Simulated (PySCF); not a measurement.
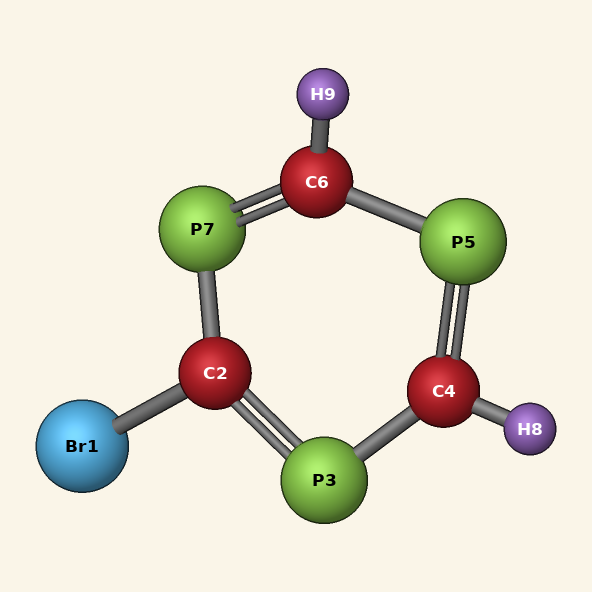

The questions are on isotropic NMR shieldings of the P atoms. Geometry: a frame of a GFN2-xTB molecular-dynamics simulation, not a minimum. Method: GIAO PBE0/pcSseg-1 NMR shielding, non-relativistic, gas phase (PySCF 2.14.0).

Give the isotropic NMR shieldings of the P atoms atom by atom.

| atom | σ (ppm) |
| --- | --- |
| P3 | 74.9 |
| P5 | 2.7 |
| P7 | 102.4 |

Time and hardware: the PBE0/pcSseg-1 NMR shielding run behind this (9 atoms in its input) took 76 s on one thread (processor not recorded).
